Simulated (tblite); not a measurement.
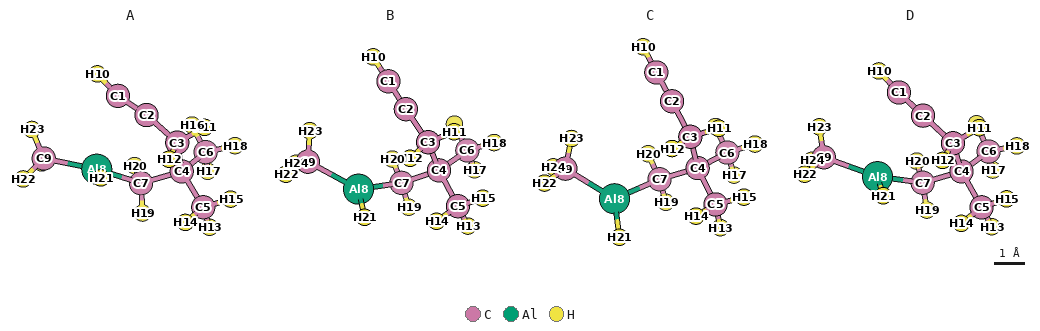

4 geometries from one relaxation of C8H15Al, in shuffled order. The picture is a ball-and-stick view, seen face on.

The calculation used GFN2-xTB geometry optimisation, gas phase (tblite 0.8.0). 

**Order the frames from highest to lowest energy.**

C, B, D, A. They are steps 0, 112, 153, 233, at +8.65 kcal/mol, +1.74 kcal/mol, +1.23 kcal/mol relative to the last. Over 233 geometry steps the energy falls by 8.65 kcal/mol. H21 moves most after the best rigid fit: 2.26 Å. Largest moves by element: H 2.26 Å, C 1.15 Å, Al 1.07 Å. Some distances before and after: C1–Al8 4.581 → 2.623 Å, C2–Al8 3.898 → 2.536 Å, C3–Al8 3.445 → 2.951 Å, Al8–H21 1.595 → 1.557 Å. Among the angles between lasting bonds that change: Al8–C7–H19 106.5° → 118.3°, C2–C1–H10 178.7° → 167.1°, Al8–C9–H23 109.5° → 116.4°. Among other motions, groups turn about Al8–C9 by about 50°, C4–C7 by about 35°, C7–Al8 by about 30°.

Time and hardware: the GFN2-xTB geometry optimisation behind this (24 atoms in its input) took 4.1 s on one thread of Arm Neoverse N1, with a peak memory of 0.18 GiB. The host was shared with other jobs.
